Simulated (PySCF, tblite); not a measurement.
**C6H12SeSi: geometry, infrared bands and NMR shifts**

What infrared bands and NMR shifts should C6H12SeSi (`CC#C[SiH2][Se]CCC`) show?

Computed with tblite 0.8.0 and PySCF 2.14.0, with density-fitted response routines of our own, on a single molecule in the gas phase. Atoms are numbered from 0 throughout.

### 1 The starting structure

20 atoms, charge 0, multiplicity 1; geometry from: force field or distance geometry start.

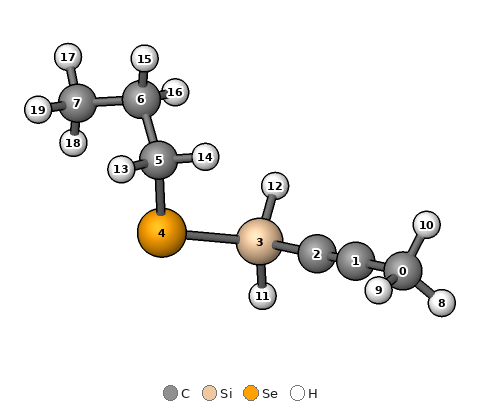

The starting geometry (carbon grey, silicon light orange, selenium orange, hydrogen white), atoms numbered.

### 2 Optimising the geometry with GFN2-xTB

The job: settings as JSON, then the geometry in Å.

```
{"job": {"kind": "relax", "xc": "GFN2-xTB", "basis": "xTB"}, "charge": 0, "multiplicity": 1}
C      4.449800     0.658100     0.477700
C      3.280300     0.037700    -0.181900
C      2.329900    -0.481600    -0.727400
Si     0.893200    -1.244700    -1.563900
Se    -0.743500    -1.609200    -0.035700
C     -1.322300     0.072700     0.734700
C     -2.413000     0.761800    -0.020300
C     -3.644600    -0.087600    -0.099300
H      5.408500     0.302200     0.016600
H      4.409200     0.417800     1.550400
H      4.434100     1.772400     0.313300
H      1.325700    -2.521600    -2.198700
H      0.408500    -0.410300    -2.669200
H     -1.723400    -0.138500     1.754400
H     -0.419200     0.718900     0.823600
H     -2.640300     1.771000     0.411200
H     -2.065900     0.880800    -1.075500
H     -4.410400     0.470200    -0.701200
H     -3.445800    -1.083100    -0.537000
H     -4.115900    -0.276400     0.905800
```

On the command line:

```bash
OMP_NUM_THREADS=1 python probes_run.py task.json out
```

One launch serves the whole session: the jobs run in the order shown.

The program printed:

```text
step      E/eV     max force
  0    -648.11516    1.962
  1    -648.29317    0.906
  2    -648.33518    1.937
  3    -648.36215    1.398
  4    -648.38436    0.319
  5    -648.39809    0.237
  6    -648.41216    0.466
  7    -648.42263    0.350
  8    -648.43038    0.170
  9    -648.43565    0.158
 10    -648.44071    0.226
 11    -648.44541    0.231
 12    -648.44899    0.152
 13    -648.45137    0.121
 14    -648.45332    0.126
 15    -648.45533    0.167
 16    -648.45717    0.147
 17    -648.45861    0.082
 18    -648.45983    0.089
 19    -648.46109    0.108
 20    -648.46256    0.120
 21    -648.46425    0.109
 22    -648.46595    0.115
 23    -648.46751    0.098
 24    -648.46900    0.119
 25    -648.47057    0.106
 26    -648.47216    0.095
 27    -648.47350    0.085
 28    -648.47446    0.063
 29    -648.47530    0.071
 30    -648.47633    0.081
 31    -648.47759    0.101
 32    -648.47881    0.087
 33    -648.47978    0.081
 34    -648.48063    0.072
 35    -648.48162    0.088
 36    -648.48266    0.086
 37    -648.48341    0.071
 38    -648.48388    0.062
 39    -648.48429    0.051
 40    -648.48478    0.062
 41    -648.48521    0.054
 42    -648.48547    0.035
 43    -648.48564    0.032
 44    -648.48584    0.041
 45    -648.48620    0.066
 46    -648.48672    0.068
 47    -648.48732    0.057
 48    -648.48783    0.055
 49    -648.48822    0.054
 50    -648.48854    0.060
 51    -648.48885    0.041
 52    -648.48916    0.051
 53    -648.48946    0.048
 54    -648.48971    0.045
 55    -648.48990    0.038
 56    -648.49005    0.040
 57    -648.49024    0.038
 58    -648.49048    0.056
 59    -648.49074    0.055
 60    -648.49093    0.028
 61    -648.49106    0.029
 62    -648.49120    0.031
 63    -648.49136    0.043
 64    -648.49150    0.032
 65    -648.49160    0.019
 66    -648.49168    0.022
 67    -648.49178    0.041
 68    -648.49191    0.047
 69    -648.49203    0.030
 70    -648.49213    0.022
 71    -648.49220    0.022
 72    -648.49228    0.036
 73    -648.49238    0.035
 74    -648.49245    0.020
 75    -648.49251    0.015
 76    -648.49256    0.023
 77    -648.49261    0.028
 78    -648.49266    0.025
 79    -648.49271    0.015
 80    -648.49275    0.015
 81    -648.49279    0.019
 82    -648.49284    0.019
 83    -648.49290    0.020
 84    -648.49297    0.020
 85    -648.49303    0.017
 86    -648.49309    0.022
 87    -648.49315    0.021
 88    -648.49322    0.023
 89    -648.49328    0.022
 90    -648.49333    0.018
 91    -648.49336    0.013
 92    -648.49339    0.013
 93    -648.49341    0.013
 94    -648.49343    0.010
 95    -648.49344    0.009
```

Hardware: 1 thread of Arm Neoverse N1, shared host.

Relaxation path: (not every step is listed)

| step | energy from step 0 (eV) | largest force (eV/Å) |
| --- | --- | --- |
| 0 | 0.0000 | 1.9624 |
| 1 | -0.1780 | 0.9058 |
| 2 | -0.2200 | 1.9374 |
| 3 | -0.2470 | 1.3984 |
| 4 | -0.2692 | 0.3188 |
| 5 | -0.2829 | 0.2371 |
| 6 | -0.2970 | 0.4663 |
| 7 | -0.3075 | 0.3502 |
| 8 | -0.3152 | 0.1699 |
| 16 | -0.3420 | 0.1473 |
| 24 | -0.3538 | 0.1191 |
| 32 | -0.3637 | 0.0870 |
| 40 | -0.3696 | 0.0620 |
| 48 | -0.3727 | 0.0548 |
| 56 | -0.3749 | 0.0400 |
| 64 | -0.3763 | 0.0319 |
| 72 | -0.3771 | 0.0362 |
| 80 | -0.3776 | 0.0148 |
| 88 | -0.3781 | 0.0234 |
| 90 | -0.3782 | 0.0176 |
| 91 | -0.3782 | 0.0128 |
| 92 | -0.3782 | 0.0134 |
| 93 | -0.3783 | 0.0130 |
| 94 | -0.3783 | 0.0105 |
| 95 | -0.3783 | 0.0092 |

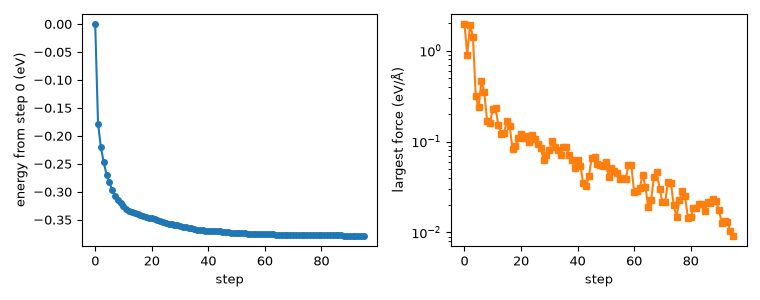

Energy and force, step by step.

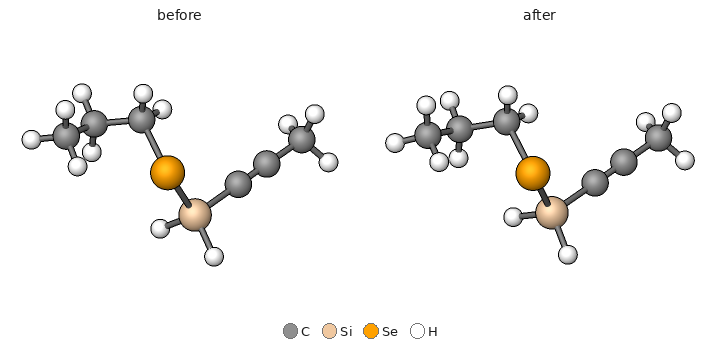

Before and after, at one scale.

Distances of close pairs at the start and the end, largest changes first:

| bond | before (Å) | after (Å) | change (Å) |
| --- | --- | --- | --- |
| Se4–C5 | 1.938 | 1.979 | +0.041 |
| C7–H19 | 1.126 | 1.088 | -0.038 |
| C0–H10 | 1.126 | 1.090 | -0.037 |
| C0–C1 | 1.479 | 1.444 | -0.035 |
| C7–H17 | 1.122 | 1.087 | -0.035 |
| Si3–H11 | 1.490 | 1.458 | -0.032 |
| C0–H8 | 1.122 | 1.090 | -0.032 |
| C6–H15 | 1.121 | 1.094 | -0.027 |

The final coordinates are the input of the step that follows.

### 3 Infrared spectrum with GFN2-xTB

The job: settings as JSON, then the geometry in Å.

```
{"job": {"kind": "ir", "xc": "GFN2-xTB", "basis": "xTB"}, "charge": 0, "multiplicity": 1}
C      4.320884     0.686862     0.488380
C      3.182586     0.104561    -0.182064
C      2.242823    -0.380562    -0.762371
Si     0.782398    -1.174709    -1.555676
Se    -0.698465    -1.820212     0.072358
C     -1.211260    -0.026181     0.732010
C     -2.245525     0.666259    -0.138722
C     -3.592326    -0.041666    -0.101082
H      5.242675     0.294009     0.059620
H      4.291772     0.442915     1.550183
H      4.309123     1.770411     0.372275
H      1.143952    -2.413436    -2.234256
H      0.133067    -0.197616    -2.434369
H     -1.599845    -0.189285     1.738382
H     -0.286975     0.551192     0.796574
H     -2.357554     1.693800     0.219956
H     -1.885096     0.714835    -1.169260
H     -4.294546     0.426768    -0.786391
H     -3.471213    -1.084826    -0.390476
H     -4.011624    -0.012440     0.902501
```

The program printed:

```text
mode    cm-1     km/mol
  1      -7.2      0.24
  2      12.5      0.01
  3      36.7      0.17
  4      58.0      1.02
  5     104.6      0.17
  6     135.3      2.61
  7     147.5      2.40
  8     194.9      0.32
  9     206.6      9.99
 10     272.7      1.16
 11     312.0      0.10
 12     322.2      0.67
 13     356.1     49.08
 14     397.1      0.62
 15     452.6     74.95
 16     535.9      4.68
 17     560.4     16.42
 18     575.5     17.28
 19     682.1    614.97
 20     742.1    245.49
 21     794.3      4.71
 22     844.9      4.02
 23     934.3      5.72
 24    1013.4      5.16
 25    1014.0      4.33
 26    1035.1      3.26
 27    1056.2      0.77
 28    1109.9      1.32
 29    1110.4      0.87
 30    1192.9      1.10
 31    1223.9     19.23
 32    1258.5     24.72
 33    1336.2      1.11
 34    1381.5      3.43
 35    1414.8      8.19
 36    1433.6      0.94
 37    1445.2      7.28
 38    1446.0      7.61
 39    1482.6      1.10
 40    1495.3      3.17
 41    1499.1      2.37
 42    2221.6    271.71
 43    2294.3    253.36
 44    2314.8    257.58
 45    2947.0     40.06
 46    2955.1     19.51
 47    2969.0      8.32
 48    2975.4     39.19
 49    3004.4     14.25
 50    3004.8     14.80
 51    3011.1     18.96
 52    3016.2     41.09
 53    3031.9     34.10
 54    3038.7     34.69
```

Hardware: 1 thread of Arm Neoverse N1, shared host.

The strongest bands and the atoms that carry them (share of the mass-weighted mode):

| cm⁻¹ | km/mol | atoms |
| --- | --- | --- |
| 356 | 49.1 | Si3 65 %, Se4 22 % |
| 453 | 75.0 | H11 36 %, H12 34 %, Si3 19 % |
| 682 | 615.0 | H12 48 %, H11 36 %, Si3 13 % |
| 742 | 245.5 | H12 49 %, H11 45 % |
| 2222 | 271.7 | H12 97 % |
| 2294 | 253.4 | H11 96 % |
| 2315 | 257.6 | C1 53 %, C2 46 % |
| 3016 | 41.1 | H18 91 % |

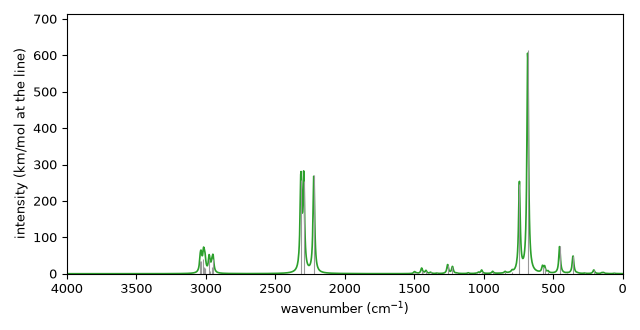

The infrared spectrum from these modes, unscaled. Lines are broadened to a width of 14 cm⁻¹ (Lorentzian).

### 4 Shielding tensors: PBE0/pcSseg-1

The job, as its differences from that of step 3:

```diff
@@ -1,2 +1,2 @@
-{"job": {"kind": "ir", "xc": "GFN2-xTB", "basis": "xTB"}, "charge": 0, "multiplicity": 1}
+{"job": {"kind": "nmr", "xc": "PBE0", "basis": "pcSseg-1"}, "charge": 0, "multiplicity": 1}
 C      4.320884     0.686862     0.488380
```

With the program's defaults for keys left out, this is: GIAO PBE0/pcSseg-1 NMR shielding, non-relativistic, gas phase.

The program printed:

```text
coarse grid: 74488 points
cycle   1  E = -2925.8227619311  dE = -3.640e-01  |g| = 7.887e-01  |ddm| = 4.283e+00
cycle   2  E = -2925.8199680064  dE =  2.794e-03  |g| = 5.944e-01  |ddm| = 1.114e+00
cycle   3  E = -2925.8801976303  dE = -6.023e-02  |g| = 1.999e-01  |ddm| = 6.811e-01
cycle   4  E = -2925.8879589707  dE = -7.761e-03  |g| = 9.786e-02  |ddm| = 2.145e-01
cycle   5  E = -2925.8903012606  dE = -2.342e-03  |g| = 1.956e-02  |ddm| = 8.436e-02
cycle   6  E = -2925.8903972850  dE = -9.602e-05  |g| = 5.592e-03  |ddm| = 2.258e-02
cycle   7  E = -2925.8904053510  dE = -8.066e-06  |g| = 1.176e-03  |ddm| = 5.994e-03
final grid: 156712 points
cycle   8  E = -2925.8904094876  dE =  8.551e-08  |g| = 1.446e-03  |ddm| = 4.688e-03
cycle   9  E = -2925.8904089474  dE =  5.402e-07  |g| = 2.039e-03  |ddm| = 2.795e-03
cycle  10  E = -2925.8904099326  dE = -9.852e-07  |g| = 3.884e-04  |ddm| = 1.764e-03
cycle  11  E = -2925.8904099703  dE = -3.770e-08  |g| = 6.062e-05  |ddm| = 3.146e-04
cycle  12  E = -2925.8904099712  dE = -9.768e-10  |g| = 1.147e-05  |ddm| = 6.196e-05
converged SCF energy = -2925.8904099712

GIAO shielding tensors (ppm)
atom      isotropic    diamagn.    paramagn.     s11        s22        s33       span
  0 C      180.822     251.322     -70.500    172.103    172.640    197.722     25.619
  1 C       72.173     275.411    -203.238    -26.757    -16.086    259.362    286.119
  2 C      104.348     259.799    -155.451     12.699     29.560    270.786    258.087
  3 Si     410.106     881.445    -471.339    364.518    417.786    448.014     83.495
  4 Se    1938.380    3003.546   -1065.166   1632.326   1823.374   2359.440    727.113
  5 C      152.955     251.534     -98.579    130.170    158.480    170.216     40.046
  6 C      160.075     249.332     -89.257    150.318    157.577    172.328     22.010
  7 C      171.915     246.372     -74.457    157.975    170.286    187.486     29.511
  8 H       29.580      23.292       6.289     24.397     27.625     36.720     12.323
  9 H       29.564      30.389      -0.825     24.317     28.357     36.017     11.700
 10 H       29.599      29.583       0.017     24.537     27.962     36.299     11.762
 11 H       26.847      28.512      -1.665     22.087     25.170     33.284     11.197
 12 H       26.554      30.663      -4.109     21.760     26.098     31.803     10.043
 13 H       29.533      34.108      -4.575     23.285     28.104     37.210     13.925
 14 H       28.550      35.890      -7.340     21.091     29.068     35.491     14.400
 15 H       29.905      31.985      -2.080     24.101     28.218     37.396     13.295
 16 H       30.199      33.493      -3.294     24.567     31.026     35.005     10.438
 17 H       30.640      27.214       3.426     25.825     27.493     38.603     12.778
 18 H       29.765      30.248      -0.483     23.632     32.454     33.209      9.577
 19 H       31.086      28.761       2.325     26.884     28.240     38.134     11.249
```

Wall time 93 s (1 thread of Arm Neoverse N1, shared host); peak memory 0.96 GiB.

The references, computed at this level on geometries of the same kind, shield at (ppm): ¹H TMS 31.72, ¹³C TMS 186.9, ²⁹Si TMS 349.2, ⁷⁷Se Me2Se 1758. Their shielding less the atom's gives the shift. The references are single molecules in the gas phase. Atoms listed in one row are averaged.

| atoms | environment | σ (ppm) | δ (ppm) |
| --- | --- | --- | --- |
| C1 | alkyne carbon | 72.2 | 114.8 |
| C2 | alkyne carbon | 104.3 | 82.6 |
| C5 | sp3 CH2 bonded to Se | 153.0 | 34.0 |
| C6 | sp3 CH2 | 160.1 | 26.9 |
| C7 | methyl carbon | 171.9 | 15.0 |
| C0 | propargylic methyl carbon | 180.8 | 6.1 |
| H11, H12 | hydrogen on a silicon bonded to C, Se | 26.70 | 5.02 |
| H13, H14 | hydrogen on an sp3 CH2 bonded to Se | 29.04 | 2.68 |
| H8, H9, H10 | hydrogen on a propargylic methyl carbon | 29.58 | 2.14 |
| H15, H16 | hydrogen on an sp3 CH2 | 30.05 | 1.66 |
| H17, H18, H19 | hydrogen on a methyl carbon | 30.50 | 1.22 |
| Si3 | silicon bonded to C, Se, 2 H | 410.1 | -60.9 |
| Se4 | selenium bonded to C, Si | 1938 | -180 |

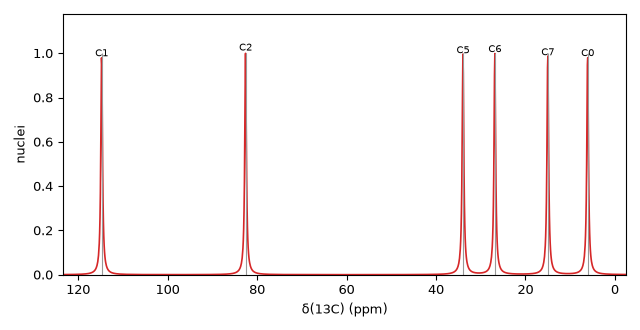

¹³C lines at the computed shifts, without couplings. Lines are broadened to a width of 0.43 ppm (Lorentzian).

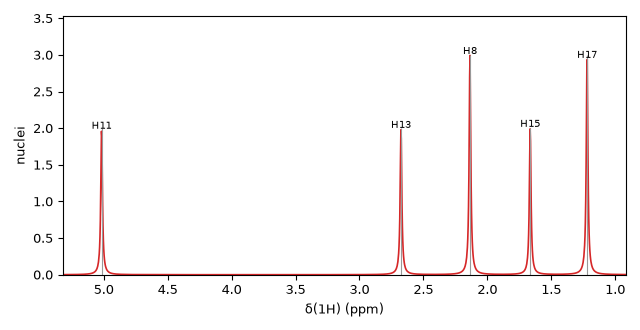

¹H lines at the computed shifts, without couplings. Lines are broadened to a width of 0.02 ppm (Lorentzian).

The run also stored atomic charges by several schemes (e):

| atoms | Mulliken | IAO | Hirshfeld | ESP fit |
| --- | --- | --- | --- | --- |
| C0 | -0.16 | -0.44 | -0.09 | -0.52 |
| C1 | -0.13 | 0.01 | -0.02 | 0.22 |
| C2 | -0.42 | -0.39 | -0.19 | -0.39 |
| Si3 | 0.66 | 0.65 | 0.30 | 0.24 |
| Se4 | -0.36 | -0.12 | -0.04 | -0.20 |
| C5 | -0.31 | -0.35 | -0.07 | -0.40 |
| C6 | -0.24 | -0.25 | -0.07 | 0.25 |
| C7 | -0.28 | -0.42 | -0.12 | -0.33 |

Hirshfeld charges:

C0 -0.09; C1 -0.02; C2 -0.19; Si3 0.30; Se4 -0.04; C5 -0.07; C6 -0.07; C7 -0.12; H8 0.07; H9 0.07; H10 0.06; H11 -0.06; H12 -0.07; H13 0.04; H14 0.04; H15 0.04; H16 0.03; H17 0.04; H18 0.02; H19 0.04

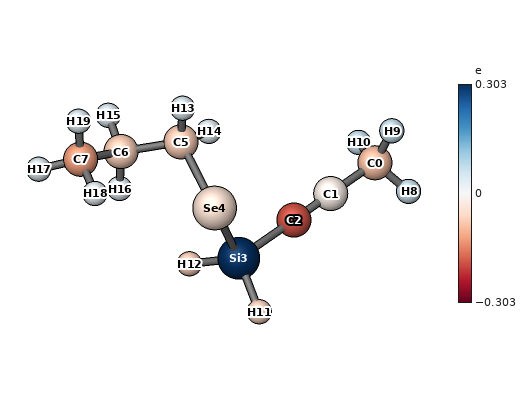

Hirshfeld charges, as colours on the atoms.

Mayer bond orders: C0–C1 1.18, C1–C2 2.53, C2–Si3 0.99, Si3–Se4 0.95, Se4–C5 1.02, C5–C6 1.00, C6–C7 1.05.

### 5 Summary of results

```
                                                              quantity                                   value
                             strongest single infrared mode (GFN2-xTB)                    682 cm⁻¹, 615 km/mol
                                          zero-point energy (GFN2-xTB)                           97.8 kcal/mol
                                ¹³C shifts against TMS (PBE0/pcSseg-1)  114.8, 82.6, 34.0, 26.9, 15.0, 6.1 ppm
¹H shifts against TMS (PBE0/pcSseg-1, means over atoms taken as alike)        5.02, 2.68, 2.14, 1.66, 1.22 ppm
                               ²⁹Si shifts against TMS (PBE0/pcSseg-1)                               -60.9 ppm
                             ⁷⁷Se shifts against Me2Se (PBE0/pcSseg-1)                                -180 ppm
```

Relaxing lowered the energy by 0.378 eV in 95 steps; the close pair that moved most is Se4–C5, from 1.938 to 1.979 Å. The lowest mode is slightly imaginary (7i cm⁻¹), a soft motion within the noise of the Hessian, so the minimum is not strictly shown. The strongest single mode, at 682 cm⁻¹, moves mainly H12 and H11. GFN2-xTB is a fitted tight-binding method: band positions and strengths are rough. Its intensities can rank the bands wrongly. At PBE0/pcSseg-1: The largest span, 727 ppm, is at Se4, where the paramagnetic term is -1065 ppm. Spin-orbit coupling is left out, which matters for shieldings and couplings at and beside the heavy atoms.
